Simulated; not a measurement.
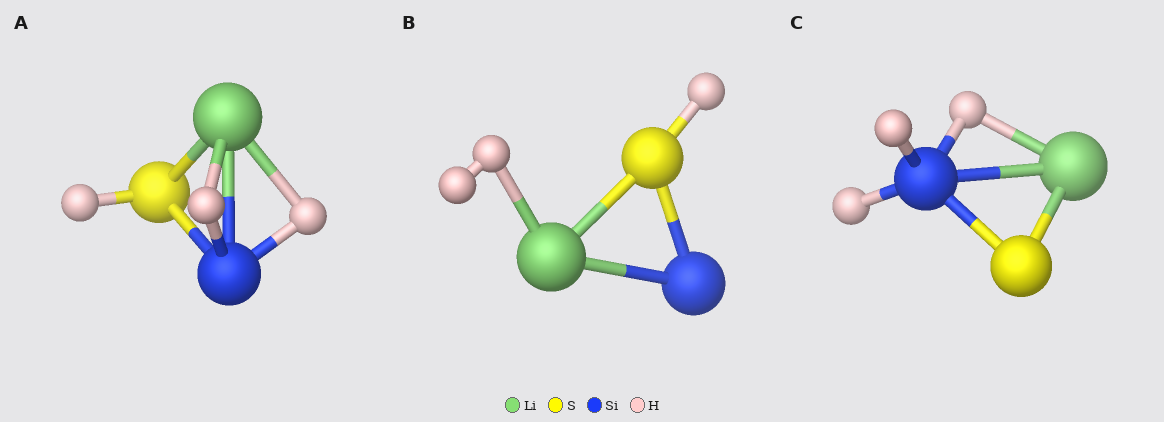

3 stationary structures of one formula. Geometries: PBE-D4/def2-SVP. Electronic energies: PBE-D4/def2-SVP, without zero-point energy. No frequency run is at hand to confirm each as a minimum.

Question: Which structure is the most stable?

Answer: C is lowest (Cs); A lies 1.003 eV above it (C1), B lies 3.260 eV above it (Cs).

Timing: 3 timed runs behind this (inputs of 6 atoms) took 16 to 39 s of wall time each, on 2 threads of Arm Neoverse V1. The hosts were shared, and the program was a development build.
